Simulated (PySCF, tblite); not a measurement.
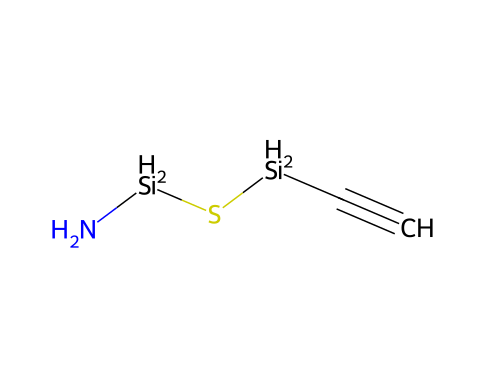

A structural formula.

Write the SMILES.

C#C[SiH2]S[SiH2]N

What is the molecular formula?

C2H7NSSi2.

An optimisation with GFN2-xTB gave a structure of which point group?

C1. Other conformers may differ.

The parts below concern this one geometry. Atoms keep their numbers from picture to picture. The geometry was computed by an optimisation with GFN2-xTB. A GFN2-xTB frequency run at this geometry shows a minimum.

Geometry

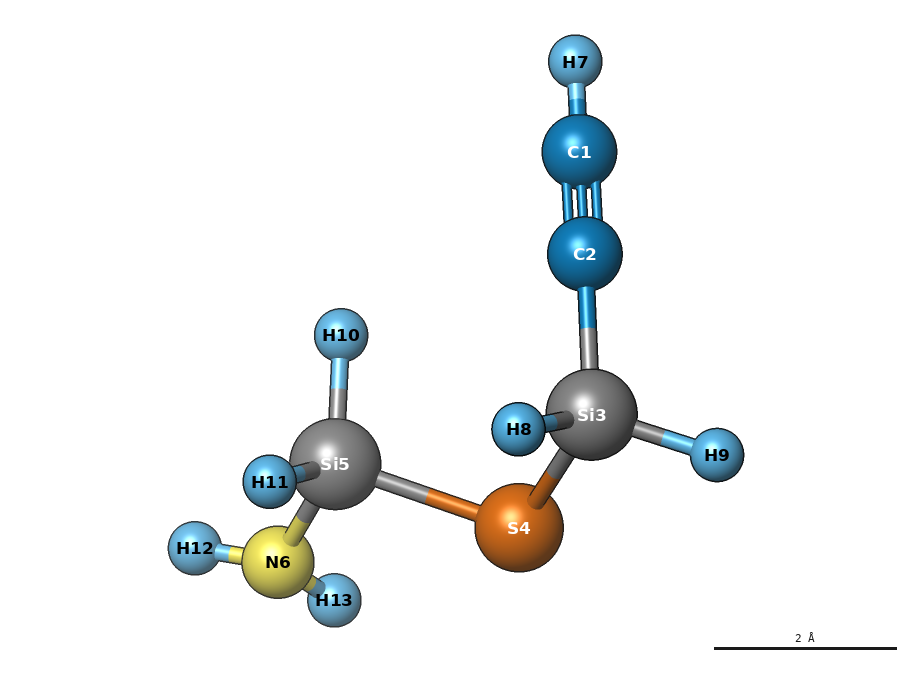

The atoms are numbered. A GFN2-xTB frequency run at this geometry shows a minimum.

What is the geometry at C2?

C2 has 2 neighbours (C1 at 1.20, Si3 at 1.85 Å); the arrangement is linear.

Describe the coordination of atom 5.

Si5 has 4 neighbours (S4 at 2.15, N6 at 1.71, H10 at 1.46, H11 at 1.46 Å); the arrangement is tetrahedral.

How are the neighbours of atom 4 arranged?

S4 has 2 neighbours (Si3 at 2.15, Si5 at 2.15 Å); the arrangement is bent.

What is the geometry at Si3?

Si3 has 4 neighbours (C2 at 1.85, S4 at 2.15, H8 at 1.46, H9 at 1.45 Å); the arrangement is tetrahedral.

What is the dihedral angle Si3–S4–Si5–N6?

176° in size, that is anti.

Charges

The questions are on ESP-fitted charges. A GFN2-xTB frequency run at this geometry shows a minimum. Properties computed with PBE0/pcSseg-1, gas phase (PySCF 2.14.0).

Which atom carries the highest charge (most positive or least negative)?

Si5 (0.73 e).

And the lowest?

N6 (−1.03 e).

Give the ESP-fitted charges atom by atom.

```
atom  value (e)
  C1      −0.32
  C2      −0.16
 Si3       0.39
  S4      −0.40
 Si5       0.73
  N6      −1.03
  H7       0.30
  H8      −0.06
  H9      −0.01
 H10      −0.14
 H11      −0.11
 H12       0.40
 H13       0.41
```

Quadrupole coupling

A GFN2-xTB frequency run at this geometry shows a minimum. Electric field gradients from the ground-state density, PBE0/pcSseg-1 (PySCF 2.14.0), non-relativistic apart from any core potentials.

Give the largest field-gradient component, the quadrupole coupling constant and the asymmetry for 33S at S4 (Q = −67.81 mb), 14N at N6 (Q = 20.44 mb), 2H at H7 (Q = 2.86 mb), 2H at H8 (Q = 2.86 mb), 2H at H9 (Q = 2.86 mb), 2H at H10 (Q = 2.86 mb).

| atom | V_zz (a.u.) | e²qQ/h (MHz) | η |
| --- | --- | --- | --- |
| S4 | −1.678 | 26.7 | 0.60 |
| N6 | −0.994 | −4.77 | 0.26 |
| H7 | 0.386 | 0.260 | 0.00 |
| H8 | 0.162 | 0.109 | 0.01 |
| H9 | 0.167 | 0.112 | 0.01 |
| H10 | 0.158 | 0.106 | 0.02 |

Electronic properties

A GFN2-xTB frequency run at this geometry shows a minimum. Method: PBE0/pcSseg-1, gas phase (PySCF 2.14.0).

Give the HOMO energy (Kohn–Sham orbital) at this level.

−7.28 eV.

Give the dipole moment at this level.

2.07 D.

What is the HOMO–LUMO gap?

6.75 eV.

The geometry is semi-empirical. Around Si such bond lengths and angles can be off by a tenth of an ångström or more and by several degrees, and values that hang on the shape move with them.

Wall times with 13 atoms in the input: PBE0/pcSseg-1 NMR shielding in PySCF, 21 s, on one thread of Arm Neoverse V1. Time covers all that its run computed. The hosts were shared with other jobs, which can slow a run.
